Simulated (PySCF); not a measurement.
## C6H8O2Si: NMR shielding calculation

C6H8O2Si, computed with GIAO mPW1PW91/pcSseg-1 NMR shielding, non-relativistic, gas phase (PySCF 2.14.0).

The geometry comes from this level: GFN2-xTB. It belongs to a series of runs on one base structure; here: mPW1PW91/pcSseg-1; grid level 3; conv 1e-11. Figures and captions count atoms from 1; the log counts them from 0 in places.

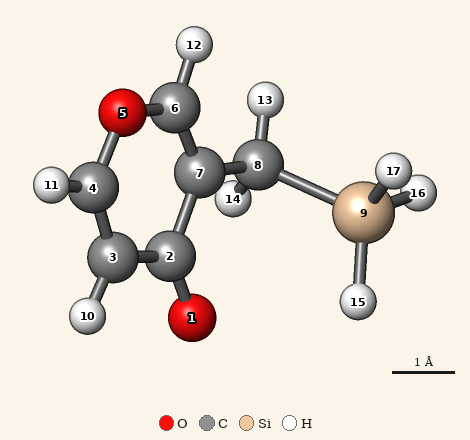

*The input geometry (ball-and-stick view, seen at a tilt; atoms are numbered from 1 in the order of the input).*

Bond lengths as drawn: C–C 1.34 to 1.48 Å, C–H 1.08 to 1.09 Å, C–O 1.22 to 1.35 Å, C–Si 1.92 Å and H–Si 1.45 to 1.47 Å.

Input
```
{"job": {"kind": "nmr", "xc": "mPW1PW91", "basis": "pcSseg-1", "pop": true, "grid": 3, "scf": {"conv": 1e-11}}, "charge": 0, "multiplicity": 1}
O     -0.403156    -2.065804    -0.074368
C     -0.839776    -0.926051    -0.134075
C     -2.229571    -0.572243     0.113646
C     -2.635435     0.707778     0.067925
O     -1.831825     1.737290    -0.208830
C     -0.536596     1.464124    -0.470791
C      0.006190     0.231623    -0.461260
C      1.437955    -0.027385    -0.731276
Si     2.354431    -0.570916     0.862539
H     -2.924044    -1.362397     0.346167
H     -3.652975     1.024918     0.250334
H      0.024551     2.361361    -0.692009
H      1.910514     0.854610    -1.162393
H      1.513460    -0.845933    -1.446990
H      1.871505    -1.846006     1.365539
H      3.774791    -0.644737     0.509990
H      2.152983     0.491798     1.855943
```

The first line tells a small driver script what to run in PySCF; the rest is the geometry in Å.

Launched with:
```bash
OMP_NUM_THREADS=1 python <driver script> task.json out
```

Log
```
final grid: 210520 points
cycle   1  E = -673.0526244977  dE =  1.623e+00  |g| = 9.152e-01  |ddm| = 3.964e+00
cycle   2  E = -672.3240690807  dE =  7.286e-01  |g| = 1.998e+00  |ddm| = 4.493e+00
cycle   3  E = -673.2065954798  dE = -8.825e-01  |g| = 3.011e-01  |ddm| = 3.833e+00
cycle   4  E = -673.2225972266  dE = -1.600e-02  |g| = 1.523e-01  |ddm| = 4.088e-01
cycle   5  E = -673.2264058197  dE = -3.809e-03  |g| = 5.179e-02  |ddm| = 1.370e-01
cycle   6  E = -673.2269599664  dE = -5.541e-04  |g| = 1.558e-02  |ddm| = 5.657e-02
cycle   7  E = -673.2270217200  dE = -6.175e-05  |g| = 4.989e-03  |ddm| = 1.786e-02
cycle   8  E = -673.2270263490  dE = -4.629e-06  |g| = 1.392e-03  |ddm| = 4.500e-03
cycle   9  E = -673.2270267914  dE = -4.424e-07  |g| = 4.445e-04  |ddm| = 2.637e-03
cycle  10  E = -673.2270268341  dE = -4.271e-08  |g| = 1.137e-04  |ddm| = 5.109e-04
cycle  11  E = -673.2270268366  dE = -2.433e-09  |g| = 4.971e-05  |ddm| = 1.750e-04
cycle  12  E = -673.2270268371  dE = -5.637e-10  |g| = 1.045e-05  |ddm| = 4.367e-05
cycle  13  E = -673.2270268371  dE = -1.546e-11  |g| = 3.771e-06  |ddm| = 1.553e-05
cycle  14  E = -673.2270268371  dE = -7.049e-12  |g| = 1.031e-06  |ddm| = 5.146e-06
converged SCF energy = -673.2270268371

GIAO shielding tensors (ppm)
atom      isotropic    diamagn.    paramagn.     s11        s22        s33       span
  0 O     -202.373     403.509    -605.881   -711.095   -274.897    378.874   1089.969
  1 C        7.173     243.394    -236.221    -79.954    -17.093    118.566    198.520
  2 C       61.960     261.158    -199.197    -31.942     71.908    145.915    177.857
  3 C       25.753     250.736    -224.983    -78.460     46.856    108.864    187.324
  4 O      103.295     395.332    -292.038    -33.218     -5.990    349.092    382.309
  5 C       31.921     252.080    -220.159    -63.005     59.490     99.276    162.280
  6 C       46.004     270.477    -224.473    -39.598     25.634    151.978    191.577
  7 C      173.765     249.444     -75.679    163.946    170.564    186.785     22.839
  8 Si     415.615     879.420    -463.805    378.485    407.088    461.271     82.786
  9 H       25.331      30.994      -5.662     23.758     24.469     27.768      4.010
 10 H       23.969      28.053      -4.084     20.487     24.838     26.580      6.093
 11 H       24.028      32.340      -8.312     20.083     23.344     28.656      8.573
 12 H       30.340      31.597      -1.257     25.515     29.342     36.162     10.647
 13 H       29.473      30.575      -1.102     25.853     27.223     35.344      9.491
 14 H       27.326      29.080      -1.754     22.805     27.417     31.756      8.951
 15 H       27.824      28.466      -0.642     24.764     25.329     33.379      8.615
 16 H       28.241      29.503      -1.262     24.824     26.995     32.905      8.080
```

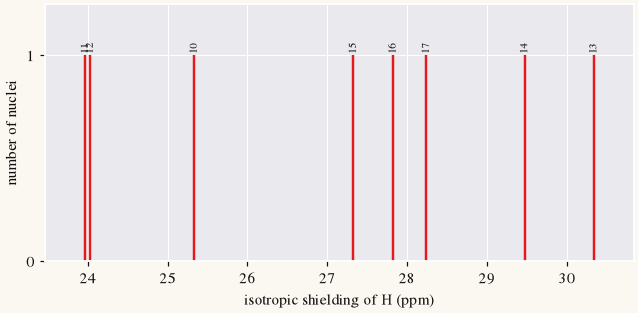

*Isotropic shieldings of the hydrogen nuclei in this fixed geometry, labelled by atom number; shielding grows to the right, so chemical shift grows to the left.*

The least shielded is H11 (24.0 ppm), the most shielded H13 (30.3 ppm).

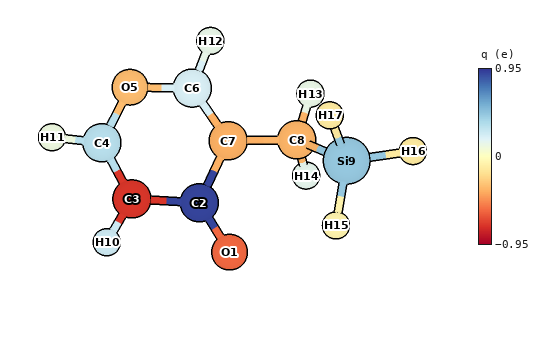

*ESP-fitted charges, as the colour of each atom (ball-and-stick view, seen at a tilt; atoms are numbered from 1 in the order of the input).*

By element: O −0.58 to −0.32, C −0.74 to +0.90, Si +0.45 and H −0.13 to +0.25 e.

Results in brief

```tsv
quantity	value
outcome	converged
total energy	−673.227027 hartree
HOMO	−7.17 eV
LUMO	−1.22 eV
dipole moment	3.38 D
isotropic shielding, O	−202.4 to 103.3 ppm
isotropic shielding, C	7.2 to 173.8 ppm
isotropic shielding, Si	415.6 ppm
isotropic shielding, H	24.0 to 30.3 ppm
hardware	1 CPU thread, shared host
wall time	50 s
peak memory	0.88 GiB
```

Remarks

Settings chosen away from the usual ones: mPW1PW91/pcSseg-1; grid level 3; conv 1e-11.

Hardware used: one thread of Arm Neoverse V2. The machine was shared with other jobs.
